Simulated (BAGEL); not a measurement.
# C2H7Ga (SMILES [CH3][GaH][CH3]): HF/def2-SVP (density fitting with cc-pvqz-jkfit)

Aim: the energy change on altering one bond length of C2H7Ga at HF/def2-SVP (density fitting with cc-pvqz-jkfit), from 2 runs. 

Program for the calculation: BAGEL 1.2.2.

7 further runs of the same task are left out: 4 that didn't finish, 3 set aside as unsound or not needed.

## 1. The system as given

The species is C2H7Ga (10 atoms), meant as a singlet with charge 0. As SMILES, `[CH3][GaH][CH3]`. Geometry: relaxed at PBE0-D4/def2-TZVP.

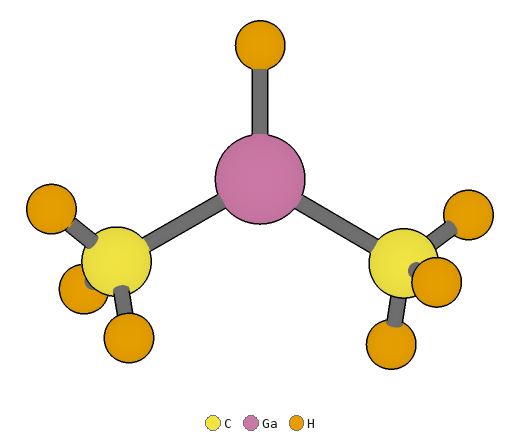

Viewed from a chosen angle; carbon yellow, gallium pink, hydrogen amber.

## 2. A single-point energy at HF/def2-SVP (density fitting with cc-pvqz-jkfit)

job.json reads:

```json
{ "bagel": [

{
  "title": "molecule",
  "basis": "svp",
  "df_basis": "cc-pvqz-jkfit",
  "angstrom": true,
  "geometry": [
    { "atom": "C", "xyz": [      -1.063400,       1.142800,      -0.711800 ] },
    { "atom": "Ga", "xyz": [       0.649000,       0.266100,      -0.281300 ] },
    { "atom": "C", "xyz": [       0.681500,      -1.321500,       0.886900 ] },
    { "atom": "H", "xyz": [      -1.533700,       0.614200,      -1.548200 ] },
    { "atom": "H", "xyz": [      -0.935400,       2.183800,      -1.011500 ] },
    { "atom": "H", "xyz": [      -1.759700,       1.095200,       0.128600 ] },
    { "atom": "H", "xyz": [       1.997300,       0.836500,      -0.872600 ] },
    { "atom": "H", "xyz": [       0.687700,      -0.994000,       1.932300 ] },
    { "atom": "H", "xyz": [       1.569300,      -1.935900,       0.730500 ] },
    { "atom": "H", "xyz": [      -0.209600,      -1.938300,       0.750100 ] }
  ]
},

{ "title": "hf" },

{ "title": "print", "file": "orbitals.molden", "orbitals": true }

]}
```

Launch:

```bash
BAGEL_NUM_THREADS=1 BAGEL job.json > job.out
```

What it wrote:

```text
* using 1 threads per process

  ===============================================================
  ===============================================================

  *** Geometry ***

  { "atom" : "C", "xyz" : [     -2.009535,      2.159579,     -1.345107 ] },
  { "atom" : "Ga", "xyz" : [      1.226432,      0.502856,     -0.531580 ] },
  { "atom" : "C", "xyz" : [      1.287848,     -2.497273,      1.675998 ] },
  { "atom" : "H", "xyz" : [     -2.898273,      1.160670,     -2.925674 ] },
  { "atom" : "H", "xyz" : [     -1.767650,      4.126784,     -1.911458 ] },
  { "atom" : "H", "xyz" : [     -3.325351,      2.069628,      0.243019 ] },
  { "atom" : "H", "xyz" : [      3.774350,      1.580756,     -1.648975 ] },
  { "atom" : "H", "xyz" : [      1.299565,     -1.878388,      3.651518 ] },
  { "atom" : "H", "xyz" : [      2.965547,     -3.658321,      1.380445 ] },
  { "atom" : "H", "xyz" : [     -0.396087,     -3.662856,      1.417484 ] },

  Number of auxiliary basis functions:      787

  Since a DF basis is specified, we compute 2- and 3-index integrals:
    o Being stored without compression. Storage requirement is 0.057 GB

  Number of basis functions:       95
  Number of electrons      :       50

    * METHOD: MOLECULE                             0.89

  *** RHF ***

  === Nuclear Repulsion ===
   182.3231572599

      * DIIS with orbital gradients will be used.

  === RHF iteration (svp) ===
      0      -2002.58881772          0.01535781           0.21
      1      -2002.71611260          0.00713632           0.20
      2      -2002.74336977          0.00118872           0.20
      3      -2002.74461372          0.00043851           0.20
      4      -2002.74471120          0.00006769           0.20
      5      -2002.74471683          0.00001639           0.17
      6      -2002.74471712          0.00000367           0.17
      7      -2002.74471714          0.00000080           0.17
      8      -2002.74471714          0.00000038           0.17
      9      -2002.74471714          0.00000010           0.16
     10      -2002.74471714          0.00000003           0.17
     11      -2002.74471714          0.00000002           0.16
     12      -2002.74471714          0.00000001           0.17
    * SCF iteration converged.

    * Permanent dipole moment:
           (    0.193517,     0.081830,    -0.084822) a.u.

    * METHOD: HF                                   2.83

    * METHOD: PRINT                                0.02

  ===============================================================
```

Run time: 4.2 s. Hardware: 1 thread of Intel Xeon Platinum 8488C (Sapphire Rapids), shared host; peak memory 0.2 GiB.

## 3. The distorted shape at the same level

input.json reads:

```json
{ "bagel" : [

{
  "title" : "molecule",
  "basis" : "svp",
  "df_basis" : "cc-pvqz-jkfit",
  "angstrom" : true,
  "geometry" : [
    { "atom" : "C", "xyz" : [   -0.828242,    1.407109,   -0.293585 ] },
    { "atom" : "Ga", "xyz" : [    0.884158,    0.530409,    0.136915 ] },
    { "atom" : "C", "xyz" : [    0.916658,   -1.057191,    1.305115 ] },
    { "atom" : "H", "xyz" : [   -1.533700,    0.614200,   -1.548200 ] },
    { "atom" : "H", "xyz" : [   -0.700242,    2.448109,   -0.593285 ] },
    { "atom" : "H", "xyz" : [   -1.524542,    1.359509,    0.546815 ] },
    { "atom" : "H", "xyz" : [    2.232458,    1.100809,   -0.454385 ] },
    { "atom" : "H", "xyz" : [    0.922858,   -0.729691,    2.350515 ] },
    { "atom" : "H", "xyz" : [    1.804458,   -1.671591,    1.148715 ] },
    { "atom" : "H", "xyz" : [    0.025558,   -1.673991,    1.168315 ] }
  ]
},
{
  "title" : "hf"
},
{
  "title" : "print",
  "file" : "orbitals.molden",
  "orbitals" : true
}

]}
```

Launch:

```bash
BAGEL_NUM_THREADS=1 BAGEL input.json > input.out
```

What it wrote:

```text
* using 1 threads per process

  ===============================================================
  ===============================================================

  *** Geometry ***

  { "atom" : "C", "xyz" : [     -1.565151,      2.659051,     -0.554795 ] },
  { "atom" : "Ga", "xyz" : [      1.670816,      1.002328,      0.258732 ] },
  { "atom" : "C", "xyz" : [      1.732233,     -1.997801,      2.466310 ] },
  { "atom" : "H", "xyz" : [     -2.898273,      1.160670,     -2.925674 ] },
  { "atom" : "H", "xyz" : [     -1.323266,      4.626256,     -1.121146 ] },
  { "atom" : "H", "xyz" : [     -2.880967,      2.569100,      1.033331 ] },
  { "atom" : "H", "xyz" : [      4.218734,      2.080228,     -0.858663 ] },
  { "atom" : "H", "xyz" : [      1.743949,     -1.378916,      4.441830 ] },
  { "atom" : "H", "xyz" : [      3.409931,     -3.158849,      2.170757 ] },
  { "atom" : "H", "xyz" : [      0.048298,     -3.163385,      2.207795 ] },

  Number of auxiliary basis functions:      787

  Since a DF basis is specified, we compute 2- and 3-index integrals:
    o Being stored without compression. Storage requirement is 0.057 GB

  Number of basis functions:       95
  Number of electrons      :       50

    * METHOD: MOLECULE                             1.04

  *** RHF ***

  === Nuclear Repulsion ===
   180.2610891645

      * DIIS with orbital gradients will be used.

  === RHF iteration (svp) ===
      0      -2002.50727427          0.01488855           0.26
      1      -2002.63146005          0.00749417           0.21
      2      -2002.66274506          0.00125310           0.16
      3      -2002.66438156          0.00041309           0.16
      4      -2002.66448719          0.00008847           0.16
      5      -2002.66449849          0.00003044           0.17
      6      -2002.66449949          0.00001356           0.18
      7      -2002.66449970          0.00000297           0.16
      8      -2002.66449971          0.00000097           0.16
      9      -2002.66449971          0.00000034           0.15
     10      -2002.66449971          0.00000012           0.17
     11      -2002.66449971          0.00000005           0.22
     12      -2002.66449971          0.00000002           0.22
     13      -2002.66449971          0.00000001           0.18
    * SCF iteration converged.

    * Permanent dipole moment:
           (    0.044288,    -0.044421,    -0.320258) a.u.

    * METHOD: HF                                   3.05

    * METHOD: PRINT                                0.02

  ===============================================================
```

Wall time 4.5 s (1 thread of Intel Xeon Platinum 8488C (Sapphire Rapids), shared host); peak memory 0.2 GiB.

## 4. Outcome

At HF/def2-SVP (density fitting with cc-pvqz-jkfit):

| quantity | value |
| --- | --- |
| first shape: total energy | -2002.74472 Eh |
| first shape: dipole moment | 0.58 D |
| first shape: HOMO energy | -10.57 eV |
| first shape: LUMO energy | 1.90 eV |
| first shape: HOMO–LUMO gap | 12.47 eV |
| distorted shape: total energy | -2002.66450 Eh |
| distorted shape: dipole moment | 0.83 D |
| distorted shape: HOMO energy | -10.60 eV |
| distorted shape: LUMO energy | 1.65 eV |
| distorted shape: HOMO–LUMO gap | 12.25 eV |
| energy change with the C1–H4 bond stretched from 1.096 to 1.643 Å | 2.183 eV |

What this shows: With the C1–H4 bond stretched from 1.096 to 1.643 Å the energy rises by 2.18 eV (211 kJ/mol). The first shape isn't relaxed at this level, so the change isn't measured from a minimum.
